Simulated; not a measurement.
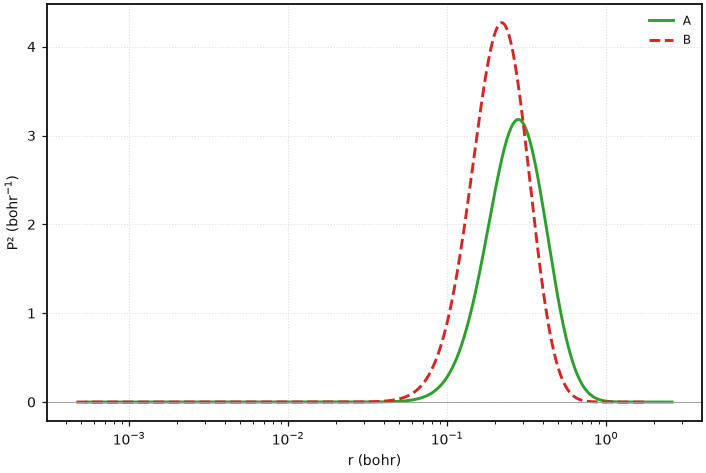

Two nuclei with the same 78 electrons, [Xe] 4f14 5d10, were computed: Hs³⁰⁺; Np¹⁵⁺. The calculation used the in-house radial solver at this level: scalar-relativistic Kohn-Sham, PBE, spin-polarised, spherical densities, point nucleus.

The plot shows P² of the 4f up orbital in both runs (large components where relativistic).

Assign A and B.

A is Np¹⁵⁺ (⟨r⟩ = 0.346 bohr, eigenvalue −653.2 eV); B is Hs³⁰⁺ (⟨r⟩ = 0.264 bohr, eigenvalue −1664 eV). The larger nuclear charge pulls the orbital in.

Timing: of two timed runs behind this, the shorter took 0.41 s of wall time and the longer 0.43 s, on one thread (processor not recorded).
